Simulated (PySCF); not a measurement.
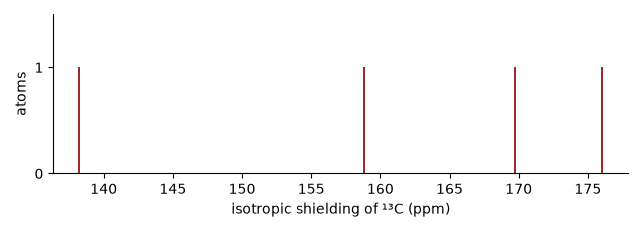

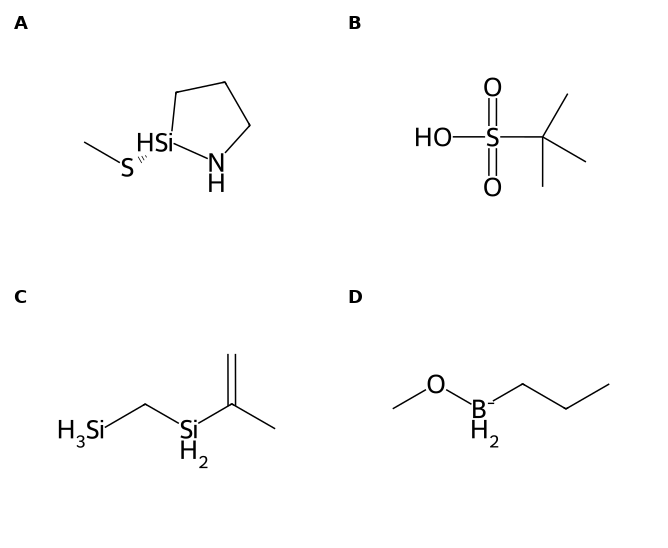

The sticks are computed shieldings of one of the molecules, for one fixed geometry (GFN2-xTB) with near-equal lines merged to their mean. Low shielding means a high chemical shift. Method: GIAO PBE0/pcSseg-1 NMR shielding, non-relativistic, gas phase (PySCF 2.14.0).

Which molecule gives this pattern?

Answer. A, `CS[Si@@H]1CCCN1`. Its 4 C atoms give lines at 138.2, 158.8, 169.8, 176.0 ppm.

The geometry is semi-empirical. Around Si such bond lengths and angles can be off by a tenth of an ångström or more and by several degrees, and values that hang on the shape move with them.

Run times: 4 timed runs behind this (PBE0/pcSseg-1 NMR shielding; inputs of 18 atoms) took 15 to 26 s of wall time each, on one thread (processor not recorded).
